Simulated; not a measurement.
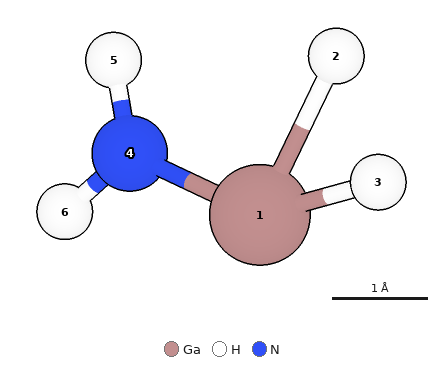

The starting structure (ball-and-stick view, seen at a tilt; atoms are numbered from 1 in the order of the input). Sticks mark near contacts. Bond lengths as drawn: Ga–H 1.53 to 1.91 Å, Ga–N 1.80 Å and H–N 1.01 Å.

## Molecular dynamics of GaNH4 (part 1 of 3)

System: GaNH4.
Method: RKS B3LYP-D4/def2-SVP.

It belongs to a series of runs on one base structure; here: dynamics from the highest image of the converged band. Figures and captions count atoms from 1; the log counts them from 0 in places.

The program's output:
```
Engine: dft, aarch64-unknown-linux-gnu
Functional definition: B3LYP
  parameter a0 = 0.2
  parameter ax = 0.72
  parameter ac = 0.81
  exchange = (1 - a0 - ax)*slater_x + ax*b88_x + a0*exact_x
  correlation = (1 - ac)*vwn_rpa_c + ac*lyp_c
719 factors; integrals over basis functions are off by at most 3.7e-4 eV
mean field evaluation 1: about -53916.4335 eV, gradient 6.1e1 eV
mean field evaluation 2: about -53882.5208 eV, gradient 1.2e2 eV
mean field evaluation 4: about -53923.4530 eV, gradient 1.2e1 eV
mean field evaluation 8: about -53923.9857 eV, gradient 2.9e-1 eV
mean field evaluation 16: about -53923.9860 eV, gradient 4.9e-5 eV
mean field -53923.98595566 eV, -1981.6699328799 hartree, gradient 4.9e-5 eV, S^2 0.000000; 0 other end points of the search recorded, 0 dependent functions left out
the calculation of the forces begins
reference -53923.98616773 eV, -1981.6699406734 hartree; 21, 21 occupied and 45, 45 virtual orbitals, 719 factors
md step     0: t =     0.00 fs  T =   100.0 K  F+E_penalty+E_count = -53924.11435203 eV  E_kin = 0.051704 eV  conserved = -53924.06264803 eV  (27 SCF iters)
these checks for a lower state are left out or cut short: starts, cluster_reference, orbital_swaps, neighbouring_geometries, increment
719 factors; integrals over basis functions are off by at most 3.8e-4 eV
mean field -53923.98363230 eV, -1981.6698474982 hartree, gradient 5.0e-5 eV, S^2 0.000000; 0 other end points of the search recorded, 0 dependent functions left out
the calculation of the forces begins
reference -53923.98384428 eV, -1981.6698552883 hartree; 21, 21 occupied and 45, 45 virtual orbitals, 719 factors
md step     1: t =     0.50 fs  T =    95.1 K  F+E_penalty+E_count = -53924.11172715 eV  E_kin = 0.049147 eV  conserved = -53924.06258019 eV  (26 SCF iters)
[... from here on the SCF iterations and repeated set-up lines of each step are left out, up to the last step ...]
md step     2: t =     1.00 fs  T =    82.1 K  F+E_penalty+E_count = -53924.10485396 eV  E_kin = 0.042432 eV  conserved = -53924.06242217 eV  (26 SCF iters)
md step     3: t =     1.50 fs  T =    65.6 K  F+E_penalty+E_count = -53924.09618009 eV  E_kin = 0.033939 eV  conserved = -53924.06224137 eV  (26 SCF iters)
md step     4: t =     2.00 fs  T =    51.1 K  F+E_penalty+E_count = -53924.08852404 eV  E_kin = 0.026416 eV  conserved = -53924.06210828 eV  (24 SCF iters)
md step     5: t =     2.50 fs  T =    42.4 K  F+E_penalty+E_count = -53924.08397301 eV  E_kin = 0.021905 eV  conserved = -53924.06206829 eV  (25 SCF iters)
md step     6: t =     3.00 fs  T =    40.7 K  F+E_penalty+E_count = -53924.08316677 eV  E_kin = 0.021040 eV  conserved = -53924.06212644 eV  (24 SCF iters)
md step     7: t =     3.50 fs  T =    44.4 K  F+E_penalty+E_count = -53924.08521315 eV  E_kin = 0.022964 eV  conserved = -53924.06224882 eV  (24 SCF iters)
md step     8: t =     4.00 fs  T =    50.0 K  F+E_penalty+E_count = -53924.08821774 eV  E_kin = 0.025840 eV  conserved = -53924.06237814 eV  (24 SCF iters)
md step     9: t =     4.50 fs  T =    53.6 K  F+E_penalty+E_count = -53924.09018448 eV  E_kin = 0.027728 eV  conserved = -53924.06245610 eV  (24 SCF iters)
md step    10: t =     5.00 fs  T =    53.2 K  F+E_penalty+E_count = -53924.08992949 eV  E_kin = 0.027483 eV  conserved = -53924.06244599 eV  (24 SCF iters)
md step    11: t =     5.50 fs  T =    48.9 K  F+E_penalty+E_count = -53924.08764287 eV  E_kin = 0.025292 eV  conserved = -53924.06235128 eV  (24 SCF iters)
md step    12: t =     6.00 fs  T =    43.7 K  F+E_penalty+E_count = -53924.08481356 eV  E_kin = 0.022593 eV  conserved = -53924.06222101 eV  (25 SCF iters)
md step    13: t =     6.50 fs  T =    41.2 K  F+E_penalty+E_count = -53924.08345312 eV  E_kin = 0.021321 eV  conserved = -53924.06213166 eV  (24 SCF iters)
md step    14: t =     7.00 fs  T =    44.1 K  F+E_penalty+E_count = -53924.08492415 eV  E_kin = 0.022781 eV  conserved = -53924.06214297 eV  (24 SCF iters)
md step    15: t =     7.50 fs  T =    51.8 K  F+E_penalty+E_count = -53924.08902527 eV  E_kin = 0.026765 eV  conserved = -53924.06226011 eV  (24 SCF iters)
md step    16: t =     8.00 fs  T =    60.9 K  F+E_penalty+E_count = -53924.09392802 eV  E_kin = 0.031503 eV  conserved = -53924.06242497 eV  (25 SCF iters)
md step    17: t =     8.50 fs  T =    66.8 K  F+E_penalty+E_count = -53924.09706767 eV  E_kin = 0.034517 eV  conserved = -53924.06255105 eV  (27 SCF iters)
md step    18: t =     9.00 fs  T =    65.6 K  F+E_penalty+E_count = -53924.09646863 eV  E_kin = 0.033896 eV  conserved = -53924.06257309 eV  (26 SCF iters)
md step    19: t =     9.50 fs  T =    56.6 K  F+E_penalty+E_count = -53924.09175827 eV  E_kin = 0.029280 eV  conserved = -53924.06247851 eV  (26 SCF iters)
md step    20: t =    10.00 fs  T =    42.7 K  F+E_penalty+E_count = -53924.08437864 eV  E_kin = 0.022071 eV  conserved = -53924.06230745 eV  (25 SCF iters)
md step    21: t =    10.50 fs  T =    28.7 K  F+E_penalty+E_count = -53924.07696967 eV  E_kin = 0.014838 eV  conserved = -53924.06213211 eV  (28 SCF iters)
md step    22: t =    11.00 fs  T =    19.8 K  F+E_penalty+E_count = -53924.07225642 eV  E_kin = 0.010234 eV  conserved = -53924.06202251 eV  (24 SCF iters)
md step    23: t =    11.50 fs  T =    19.2 K  F+E_penalty+E_count = -53924.07195027 eV  E_kin = 0.009931 eV  conserved = -53924.06201894 eV  (24 SCF iters)
md step    24: t =    12.00 fs  T =    27.1 K  F+E_penalty+E_count = -53924.07611343 eV  E_kin = 0.013996 eV  conserved = -53924.06211716 eV  (24 SCF iters)
md step    25: t =    12.50 fs  T =    40.5 K  F+E_penalty+E_count = -53924.08321960 eV  E_kin = 0.020947 eV  conserved = -53924.06227309 eV  (24 SCF iters)
md step    26: t =    13.00 fs  T =    55.0 K  F+E_penalty+E_count = -53924.09084323 eV  E_kin = 0.028421 eV  conserved = -53924.06242200 eV  (25 SCF iters)
md step    27: t =    13.50 fs  T =    66.1 K  F+E_penalty+E_count = -53924.09667845 eV  E_kin = 0.034176 eV  conserved = -53924.06250284 eV  (25 SCF iters)
md step    28: t =    14.00 fs  T =    71.6 K  F+E_penalty+E_count = -53924.09949795 eV  E_kin = 0.037017 eV  conserved = -53924.06248101 eV  (27 SCF iters)
md step    29: t =    14.50 fs  T =    72.2 K  F+E_penalty+E_count = -53924.09968238 eV  E_kin = 0.037316 eV  conserved = -53924.06236619 eV  (28 SCF iters)
md step    30: t =    15.00 fs  T =    71.2 K  F+E_penalty+E_count = -53924.09905141 eV  E_kin = 0.036837 eV  conserved = -53924.06221472 eV  (25 SCF iters)
md step    31: t =    15.50 fs  T =    73.2 K  F+E_penalty+E_count = -53924.09997083 eV  E_kin = 0.037862 eV  conserved = -53924.06210852 eV  (26 SCF iters)
md step    32: t =    16.00 fs  T =    81.2 K  F+E_penalty+E_count = -53924.10409412 eV  E_kin = 0.041986 eV  conserved = -53924.06210850 eV  (25 SCF iters)
md step    33: t =    16.50 fs  T =    95.2 K  F+E_penalty+E_count = -53924.11143820 eV  E_kin = 0.049224 eV  conserved = -53924.06221401 eV  (27 SCF iters)
md step    34: t =    17.00 fs  T =   112.3 K  F+E_penalty+E_count = -53924.12040431 eV  E_kin = 0.058046 eV  conserved = -53924.06235820 eV  (28 SCF iters)
md step    35: t =    17.50 fs  T =   128.3 K  F+E_penalty+E_count = -53924.12879308 eV  E_kin = 0.066344 eV  conserved = -53924.06244928 eV  (27 SCF iters)
md step    36: t =    18.00 fs  T =   140.8 K  F+E_penalty+E_count = -53924.13520830 eV  E_kin = 0.072784 eV  conserved = -53924.06242398 eV  (27 SCF iters)
md step    37: t =    18.50 fs  T =   150.4 K  F+E_penalty+E_count = -53924.14004150 eV  E_kin = 0.077763 eV  conserved = -53924.06227873 eV  (27 SCF iters)
md step    38: t =    19.00 fs  T =   161.5 K  F+E_penalty+E_count = -53924.14554455 eV  E_kin = 0.083478 eV  conserved = -53924.06206681 eV  (27 SCF iters)
md step    39: t =    19.50 fs  T =   180.2 K  F+E_penalty+E_count = -53924.15501972 eV  E_kin = 0.093150 eV  conserved = -53924.06186945 eV  (28 SCF iters)
md step    40: t =    20.00 fs  T =   212.4 K  F+E_penalty+E_count = -53924.17156529 eV  E_kin = 0.109807 eV  conserved = -53924.06175859 eV  (28 SCF iters, 3 dispersion substeps)
md step    41: t =    20.50 fs  T =   261.5 K  F+E_penalty+E_count = -53924.19696314 eV  E_kin = 0.135198 eV  conserved = -53924.06176552 eV  (28 SCF iters, 3 dispersion substeps)
md step    42: t =    21.00 fs  T =   327.5 K  F+E_penalty+E_count = -53924.23118596 eV  E_kin = 0.169314 eV  conserved = -53924.06187167 eV  (28 SCF iters, 3 dispersion substeps)
md step    43: t =    21.50 fs  T =   407.4 K  F+E_penalty+E_count = -53924.27268412 eV  E_kin = 0.210663 eV  conserved = -53924.06202075 eV  (28 SCF iters, 3 dispersion substeps)
md step    44: t =    22.00 fs  T =   497.3 K  F+E_penalty+E_count = -53924.31927189 eV  E_kin = 0.257129 eV  conserved = -53924.06214316 eV  (27 SCF iters, 3 dispersion substeps)
md step    45: t =    22.50 fs  T =   593.9 K  F+E_penalty+E_count = -53924.36922725 eV  E_kin = 0.307045 eV  conserved = -53924.06218257 eV  (27 SCF iters, 3 dispersion substeps)
md step    46: t =    23.00 fs  T =   696.4 K  F+E_penalty+E_count = -53924.42218739 eV  E_kin = 0.360071 eV  conserved = -53924.06211671 eV  (27 SCF iters, 3 dispersion substeps)
md step    47: t =    23.50 fs  T =   807.5 K  F+E_penalty+E_count = -53924.47949935 eV  E_kin = 0.417531 eV  conserved = -53924.06196884 eV  (26 SCF iters, 3 dispersion substeps)
md step    48: t =    24.00 fs  T =   932.3 K  F+E_penalty+E_count = -53924.54382659 eV  E_kin = 0.482016 eV  conserved = -53924.06181085 eV  (26 SCF iters, 3 dispersion substeps)
md step    49: t =    24.50 fs  T =  1075.9 K  F+E_penalty+E_count = -53924.61803727 eV  E_kin = 0.556304 eV  conserved = -53924.06173363 eV  (27 SCF iters, 3 dispersion substeps)
md step    50: t =    25.00 fs  T =  1241.7 K  F+E_penalty+E_count = -53924.70380220 eV  E_kin = 0.641998 eV  conserved = -53924.06180425 eV  (26 SCF iters, 3 dispersion substeps)
md step    51: t =    25.50 fs  T =  1428.4 K  F+E_penalty+E_count = -53924.80058546 eV  E_kin = 0.738560 eV  conserved = -53924.06202586 eV  (26 SCF iters, 3 dispersion substeps)
md step    52: t =    26.00 fs  T =  1630.9 K  F+E_penalty+E_count = -53924.90559994 eV  E_kin = 0.843262 eV  conserved = -53924.06233746 eV  (26 SCF iters, 3 dispersion substeps)
md step    53: t =    26.50 fs  T =  1841.4 K  F+E_penalty+E_count = -53925.01473779 eV  E_kin = 0.952088 eV  conserved = -53924.06264994 eV  (26 SCF iters, 3 dispersion substeps)
md step    54: t =    27.00 fs  T =  2052.1 K  F+E_penalty+E_count = -53925.12392387 eV  E_kin = 1.061027 eV  conserved = -53924.06289674 eV  (26 SCF iters, 3 dispersion substeps)
md step    55: t =    27.50 fs  T =  2257.3 K  F+E_penalty+E_count = -53925.23015131 eV  E_kin = 1.167096 eV  conserved = -53924.06305558 eV  (26 SCF iters, 3 dispersion substeps)
md step    56: t =    28.00 fs  T =  2453.6 K  F+E_penalty+E_count = -53925.33178440 eV  E_kin = 1.268629 eV  conserved = -53924.06315491 eV  (26 SCF iters, 3 dispersion substeps)
md step    57: t =    28.50 fs  T =  2639.8 K  F+E_penalty+E_count = -53925.42812194 eV  E_kin = 1.364878 eV  conserved = -53924.06324430 eV  (26 SCF iters, 3 dispersion substeps)
md step    58: t =    29.00 fs  T =  2814.6 K  F+E_penalty+E_count = -53925.51861135 eV  E_kin = 1.455246 eV  conserved = -53924.06336533 eV  (26 SCF iters, 3 dispersion substeps)
md step    59: t =    29.50 fs  T =  2975.9 K  F+E_penalty+E_count = -53925.60219793 eV  E_kin = 1.538674 eV  conserved = -53924.06352378 eV  (25 SCF iters, 3 dispersion substeps)
md step    60: t =    30.00 fs  T =  3120.7 K  F+E_penalty+E_count = -53925.67721002 eV  E_kin = 1.613522 eV  conserved = -53924.06368804 eV  (25 SCF iters, 3 dispersion substeps)
md step    61: t =    30.50 fs  T =  3245.5 K  F+E_penalty+E_count = -53925.74185000 eV  E_kin = 1.678050 eV  conserved = -53924.06379957 eV  (25 SCF iters, 3 dispersion substeps)
md step    62: t =    31.00 fs  T =  3348.4 K  F+E_penalty+E_count = -53925.79507826 eV  E_kin = 1.731275 eV  conserved = -53924.06380304 eV  (25 SCF iters, 3 dispersion substeps)
md step    63: t =    31.50 fs  T =  3430.7 K  F+E_penalty+E_count = -53925.83746427 eV  E_kin = 1.773792 eV  conserved = -53924.06367205 eV  (25 SCF iters, 3 dispersion substeps)
md step    64: t =    32.00 fs  T =  3497.2 K  F+E_penalty+E_count = -53925.87159690 eV  E_kin = 1.808173 eV  conserved = -53924.06342408 eV  (25 SCF iters, 5 dispersion substeps)
md step    65: t =    32.50 fs  T =  3556.1 K  F+E_penalty+E_count = -53925.90179138 eV  E_kin = 1.838665 eV  conserved = -53924.06312634 eV  (27 SCF iters, 3 dispersion substeps)
md step    66: t =    33.00 fs  T =  3617.0 K  F+E_penalty+E_count = -53925.93302492 eV  E_kin = 1.870143 eV  conserved = -53924.06288194 eV  (25 SCF iters, 3 dispersion substeps)
md step    67: t =    33.50 fs  T =  3687.4 K  F+E_penalty+E_count = -53925.96934854 eV  E_kin = 1.906557 eV  conserved = -53924.06279190 eV  (24 SCF iters, 5 dispersion substeps)
md step    68: t =    34.00 fs  T =  3770.4 K  F+E_penalty+E_count = -53926.01234433 eV  E_kin = 1.949436 eV  conserved = -53924.06290867 eV  (24 SCF iters, 5 dispersion substeps)
md step    69: t =    34.50 fs  T =  3862.6 K  F+E_penalty+E_count = -53926.06034033 eV  E_kin = 1.997138 eV  conserved = -53924.06320245 eV  (24 SCF iters, 5 dispersion substeps)
md step    70: t =    35.00 fs  T =  3955.8 K  F+E_penalty+E_count = -53926.10886389 eV  E_kin = 2.045293 eV  conserved = -53924.06357107 eV  (24 SCF iters, 5 dispersion substeps)
md step    71: t =    35.50 fs  T =  4039.0 K  F+E_penalty+E_count = -53926.15219752 eV  E_kin = 2.088310 eV  conserved = -53924.06388784 eV  (23 SCF iters, 5 dispersion substeps)
md step    72: t =    36.00 fs  T =  4102.7 K  F+E_penalty+E_count = -53926.18532930 eV  E_kin = 2.121270 eV  conserved = -53924.06405901 eV  (24 SCF iters, 5 dispersion substeps)
md step    73: t =    36.50 fs  T =  4141.6 K  F+E_penalty+E_count = -53926.20542266 eV  E_kin = 2.141365 eV  conserved = -53924.06405806 eV  (24 SCF iters, 5 dispersion substeps)
md step    74: t =    37.00 fs  T =  4155.1 K  F+E_penalty+E_count = -53926.21226671 eV  E_kin = 2.148341 eV  conserved = -53924.06392572 eV  (25 SCF iters, 5 dispersion substeps)
md step    75: t =    37.50 fs  T =  4146.6 K  F+E_penalty+E_count = -53926.20768965 eV  E_kin = 2.143949 eV  conserved = -53924.06374044 eV  (25 SCF iters, 5 dispersion substeps)
md step    76: t =    38.00 fs  T =  4121.1 K  F+E_penalty+E_count = -53926.19436597 eV  E_kin = 2.130784 eV  conserved = -53924.06358211 eV  (24 SCF iters, 5 dispersion substeps)
md step    77: t =    38.50 fs  T =  4083.1 K  F+E_penalty+E_count = -53926.17461592 eV  E_kin = 2.111124 eV  conserved = -53924.06349169 eV  (25 SCF iters, 5 dispersion substeps)
md step    78: t =    39.00 fs  T =  4035.0 K  F+E_penalty+E_count = -53926.14973988 eV  E_kin = 2.086273 eV  conserved = -53924.06346719 eV  (25 SCF iters, 5 dispersion substeps)
md step    79: t =    39.50 fs  T =  3977.6 K  F+E_penalty+E_count = -53926.12004881 eV  E_kin = 2.056577 eV  conserved = -53924.06347196 eV  (25 SCF iters, 5 dispersion substeps)
md step    80: t =    40.00 fs  T =  3910.7 K  F+E_penalty+E_count = -53926.08542335 eV  E_kin = 2.021964 eV  conserved = -53924.06345904 eV  (24 SCF iters, 5 dispersion substeps)
md step    81: t =    40.50 fs  T =  3834.6 K  F+E_penalty+E_count = -53926.04602537 eV  E_kin = 1.982629 eV  conserved = -53924.06339643 eV  (24 SCF iters, 5 dispersion substeps)
md step    82: t =    41.00 fs  T =  3751.2 K  F+E_penalty+E_count = -53926.00281144 eV  E_kin = 1.939537 eV  conserved = -53924.06327460 eV  (23 SCF iters, 5 dispersion substeps)
md step    83: t =    41.50 fs  T =  3664.2 K  F+E_penalty+E_count = -53925.95766131 eV  E_kin = 1.894545 eV  conserved = -53924.06311624 eV  (23 SCF iters, 5 dispersion substeps)
md step    84: t =    42.00 fs  T =  3578.2 K  F+E_penalty+E_count = -53925.91301977 eV  E_kin = 1.850051 eV  conserved = -53924.06296864 eV  (23 SCF iters, 5 dispersion substeps)
md step    85: t =    42.50 fs  T =  3497.3 K  F+E_penalty+E_count = -53925.87113891 eV  E_kin = 1.808248 eV  conserved = -53924.06289085 eV  (23 SCF iters, 5 dispersion substeps)
md step    86: t =    43.00 fs  T =  3423.8 K  F+E_penalty+E_count = -53925.83317394 eV  E_kin = 1.770251 eV  conserved = -53924.06292296 eV  (23 SCF iters, 5 dispersion substeps)
md step    87: t =    43.50 fs  T =  3356.6 K  F+E_penalty+E_count = -53925.79857481 eV  E_kin = 1.735513 eV  conserved = -53924.06306200 eV  (24 SCF iters, 5 dispersion substeps)
md step    88: t =    44.00 fs  T =  3291.6 K  F+E_penalty+E_count = -53925.76514574 eV  E_kin = 1.701887 eV  conserved = -53924.06325827 eV  (26 SCF iters, 5 dispersion substeps)
md step    89: t =    44.50 fs  T =  3222.9 K  F+E_penalty+E_count = -53925.72981360 eV  E_kin = 1.666374 eV  conserved = -53924.06343921 eV  (24 SCF iters, 5 dispersion substeps)
md step    90: t =    45.00 fs  T =  3145.2 K  F+E_penalty+E_count = -53925.68974415 eV  E_kin = 1.626200 eV  conserved = -53924.06354453 eV  (24 SCF iters, 5 dispersion substeps)
md step    91: t =    45.50 fs  T =  3055.3 K  F+E_penalty+E_count = -53925.64327324 eV  E_kin = 1.579721 eV  conserved = -53924.06355182 eV  (24 SCF iters, 5 dispersion substeps)
md step    92: t =    46.00 fs  T =  2952.9 K  F+E_penalty+E_count = -53925.59025219 eV  E_kin = 1.526771 eV  conserved = -53924.06348160 eV  (24 SCF iters, 5 dispersion substeps)
md step    93: t =    46.50 fs  T =  2839.9 K  F+E_penalty+E_count = -53925.53172673 eV  E_kin = 1.468346 eV  conserved = -53924.06338110 eV  (24 SCF iters, 5 dispersion substeps)
md step    94: t =    47.00 fs  T =  2719.2 K  F+E_penalty+E_count = -53925.46922579 eV  E_kin = 1.405933 eV  conserved = -53924.06329286 eV  (24 SCF iters, 5 dispersion substeps)
md step    95: t =    47.50 fs  T =  2593.5 K  F+E_penalty+E_count = -53925.40415376 eV  E_kin = 1.340934 eV  conserved = -53924.06322020 eV  (24 SCF iters, 5 dispersion substeps)
```

Cost: the B3LYP-D4/def2-SVP dynamics run behind this (6 atoms in its input) took 5.1 min of wall time on one thread of Arm Neoverse V2, with a peak memory of 0.12 GiB. The command was `dft run input.yaml --threads 1 --pin off --max-ram 2048MiB --backend cpu --events-out ev --progress --plain --runs-dir out`. The host was shared, so the time is rough. The program was a development build.
